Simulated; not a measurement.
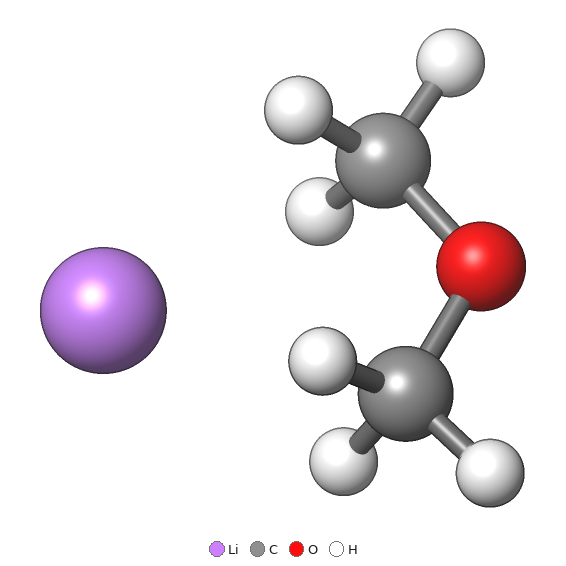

State: charge +1, singlet. The geometry was computed by an optimisation with PBE-D4/def2-SVP. No frequency run is at hand to confirm it as a minimum. Level of theory: RKS PBE-D4/def2-SVP.

**What is the dispersion correction?**

−17.5 kJ/mol.

The run behind this (10 atoms in its input) took 2.3 s of wall time on 4 threads of AMD EPYC 9R45. The host was shared, and the program was a development build.
